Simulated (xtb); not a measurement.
**TiF4 (SMILES [F][Ti]([F])([F])[F]) at GFN0-xTB**

What is the energy change on altering one bond length of TiF4 at GFN0-xTB? 

Program for the calculation: xtb 6.7.1 later snapshot.

3 further runs of the same task are left out: 3 set aside as unsound or not needed.

### Step 1. The structure to begin with

TiF4 has 5 atoms, charge 0, and is taken as a singlet. As SMILES, `[F][Ti]([F])([F])[F]`. Geometry: relaxed at PBE0-D4/def2-TZVP.

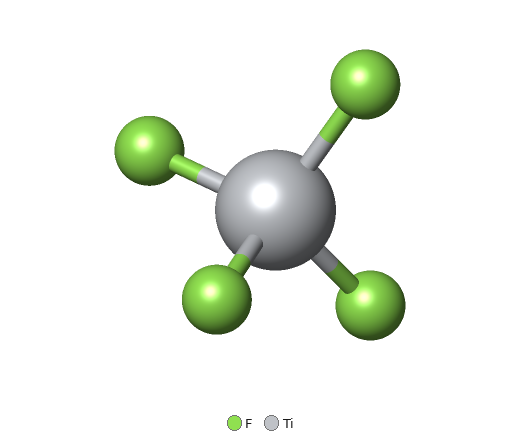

Viewed from a chosen angle; fluorine green, titanium light grey.

### Step 2. Energy and forces at GFN0-xTB

The input, coord:

```
$coord angs
     0.1750500    -0.7566900     1.5565100  F
    -0.0000100     0.0000400     0.0000200  Ti
    -1.2501300     1.2070400     0.0795200  F
    -0.4276600    -1.2007500    -1.1836800  F
     1.5027400     0.7503800    -0.4523700  F
$end
```

Launch:

```sh
$ xtb coord --grad --gfn 0 -u 0 -P 1 > run.log 2> xtb.err
```

Log:

```text
* xtb version 6.7.1
[...]
          :  # basis functions                  26          :
[...]
          :  # electrons                        32          :
[...]
 Zeroth order Hamiltonian       ...        0 min,  0.000 sec ( 20.366%)
[...]
         ::                     SUMMARY                     ::
         :::::::::::::::::::::::::::::::::::::::::::::::::::::
         :: total energy             -17.499017860345 Eh    ::
         :: gradient norm              0.029158427633 Eh/a0 ::
         :: HOMO-LUMO gap              4.529163448372 eV    ::
         ::.................................................::
         :: H0 energy                -17.207909917956 Eh    ::
         :: repulsion energy           0.051864920333 Eh    ::
         :: electrostat energy        -0.342039726120 Eh    ::
         :: -> Gsolv                   0.000000000000 Eh    ::
         ::    -> Gsasa                0.000000000000 Eh    ::
         ::    -> Gshift               0.000000000000 Eh    ::
         :: dispersion energy         -0.000933136602 Eh    ::
         :: short-range corr.          0.000000000000 Eh    ::
         :: add. restraining           0.000000000000 Eh    ::
         :: total charge              -0.000000000000 e     ::
         :::::::::::::::::::::::::::::::::::::::::::::::::::::
[...]
        16        2.0000           -0.4404244             -11.9846 (HOMO)
        17                         -0.2739807              -7.4554 (LUMO)
[...]
     #   Z          covCN         q      C6AA      α(0)
     1   9          0.664    -0.327    12.698     4.107
     2  22          2.656     1.307   197.663    31.218
     3   9          0.664    -0.327    12.698     4.107
     4   9          0.664    -0.327    12.698     4.107
     5   9          0.664    -0.327    12.698     4.107
[...]
     #   Z sym  total        # sym  WBO       # sym  WBO       # sym  WBO
 ---------------------------------------------------------------------------
     1   9      0.788 --     2      0.776
     2  22      3.102 --     4      0.776     5      0.776     1      0.776
                             3      0.776
     3   9      0.788 --     2      0.776
     4   9      0.788 --     2      0.776
     5   9      0.788 --     2      0.776
 ---------------------------------------------------------------------------
[...]
          | TOTAL ENERGY              -17.499017860345 Eh   |
          | GRADIENT NORM               0.029158427633 Eh/α |
          | HOMO-LUMO GAP               4.529163448372 eV   |
           -------------------------------------------------
[...]
```

Standard error:

```text
normal termination of xtb
```

It took 0.026 s on 1 thread of Arm Neoverse N1, shared host.

### Step 3. The distorted shape at the same level

The input, .CHRG:

```
0
```

The input, .UHF:

```
0
```

The input, geom.xyz:

```xyz
5

F      0.23918600    -0.57660400     1.73403300
Ti     0.06412600     0.18012600     0.17754300
F     -1.18599400     1.38712600     0.25704300
F     -0.42766000    -1.20075000    -1.18368000
F      1.56687600     0.93046600    -0.27484700
```

Launch:

```sh
$ xtb geom.xyz --gfn 0 --grad --json | tee run.log
```

Log:

```text
* xtb version 6.7.1
[...]
          :  # basis functions                  26          :
[...]
          :  # electrons                        32          :
[...]
 Zeroth order Hamiltonian       ...        0 min,  0.000 sec ( 18.107%)
[...]
         ::                     SUMMARY                     ::
         :::::::::::::::::::::::::::::::::::::::::::::::::::::
         :: total energy             -17.492788088034 Eh    ::
         :: gradient norm              0.054158258366 Eh/a0 ::
         :: HOMO-LUMO gap              4.348302928279 eV    ::
         ::.................................................::
         :: H0 energy                -17.199473430193 Eh    ::
         :: repulsion energy           0.040751092133 Eh    ::
         :: electrostat energy        -0.333150553774 Eh    ::
         :: -> Gsolv                   0.000000000000 Eh    ::
         ::    -> Gsasa                0.000000000000 Eh    ::
         ::    -> Gshift               0.000000000000 Eh    ::
         :: dispersion energy         -0.000915196200 Eh    ::
         :: short-range corr.          0.000000000000 Eh    ::
         :: add. restraining           0.000000000000 Eh    ::
         :: total charge               0.000000000000 e     ::
         :::::::::::::::::::::::::::::::::::::::::::::::::::::
[...]
        16        2.0000           -0.4404259             -11.9846 (HOMO)
        17                         -0.2806287              -7.6363 (LUMO)
[...]
     #   Z          covCN         q      C6AA      α(0)
     1   9          0.664    -0.327    12.696     4.107
     2  22          2.643     1.272   198.668    31.350
     3   9          0.664    -0.327    12.696     4.107
     4   9          0.651    -0.292    12.304     4.043
     5   9          0.664    -0.327    12.696     4.107
[...]
     #   Z sym  total        # sym  WBO       # sym  WBO       # sym  WBO
 ---------------------------------------------------------------------------
     1   9      0.799 --     2      0.788
     2  22      2.937 --     5      0.788     1      0.788     3      0.788
                             4      0.575
     3   9      0.799 --     2      0.788
     4   9      0.584 --     2      0.575
     5   9      0.799 --     2      0.788
 ---------------------------------------------------------------------------
[...]
          | TOTAL ENERGY              -17.492788088034 Eh   |
          | GRADIENT NORM               0.054158258366 Eh/α |
          | HOMO-LUMO GAP               4.348302928279 eV   |
           -------------------------------------------------
[...]
```

Standard error:

```text
normal termination of xtb
```

It took 0.026 s on 1 thread of Arm Neoverse N1, shared host.

### Step 4. What came out

At GFN0-xTB:

```
                                                          quantity         value
                                         first shape: total energy  -17.49902 Eh
                                        first shape: dipole moment        0.00 D
                                          first shape: HOMO energy     -11.98 eV
                                          first shape: LUMO energy      -7.46 eV
                                        first shape: HOMO–LUMO gap       4.53 eV
                                    first shape: dispersion energy  -2.45 kJ/mol
                             first shape: largest force on an atom    0.750 eV/Å
                       first shape: mean polarisability (D4 model)    47.6 bohr³
                                     distorted shape: total energy  -17.49279 Eh
                                    distorted shape: dipole moment        1.44 D
                                      distorted shape: HOMO energy     -11.98 eV
                                      distorted shape: LUMO energy      -7.64 eV
                                    distorted shape: HOMO–LUMO gap       4.35 eV
                                distorted shape: dispersion energy  -2.40 kJ/mol
                         distorted shape: largest force on an atom    2.098 eV/Å
                   distorted shape: mean polarisability (D4 model)    47.7 bohr³
energy change with the Ti2–F4 bond stretched from 1.740 to 2.000 Å      0.170 eV
```

**Reading.** With the Ti2–F4 bond stretched from 1.740 to 2.000 Å the energy rises by 0.17 eV (3.9 kcal/mol). The first shape isn't relaxed at this level, so the change isn't measured from a minimum. The largest force (first shape) is 0.75 eV/Å: the shape isn't a stationary point for this species at this level.
